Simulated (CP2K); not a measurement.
# 2-mercaptoimidazole: bond lengths and angles

2-mercaptoimidazole (C₃H₄N₂S), its geometry optimised with PBE in CP2K. Hydrogen atoms carry no label.

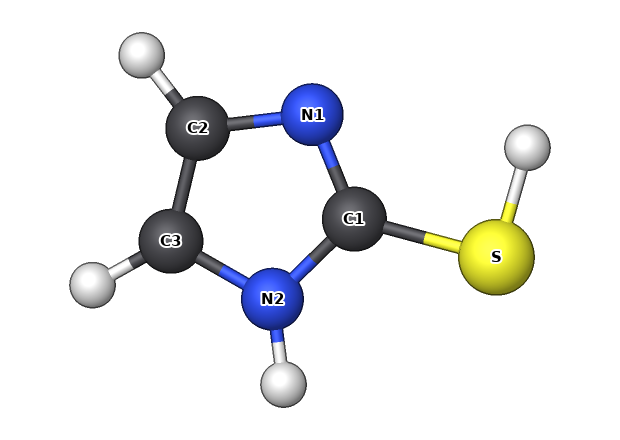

All atoms other than hydrogen lie in one plane, to within 0.01 Å. Among the bonds without hydrogen the shortest is a C–N bond with 1.325 Å, the longest an S–C bond with 1.758 Å.

| bond | length (Å) |
| --- | --- |
| S–C1 | 1.758 |
| C1–N1 | 1.325 |
| C1–N2 | 1.374 |
| N1–C2 | 1.386 |
| C2–C3 | 1.374 |
| C3–N2 | 1.389 |

```
   angle  degrees
 S–C1–N1    126.5
 S–C1–N2    121.8
N1–C1–N2    111.8
C1–N1–C2    105.0
N1–C2–C3    111.1
C2–C3–N2    105.1
C1–N2–C3    107.1
```

Run time: 4.6 min on 2 threads of Arm Neoverse V1, shared host (CP2K, relaxation, PBE, C3H4N2S, 10 atoms, basis TZV2P-MOLOPT).
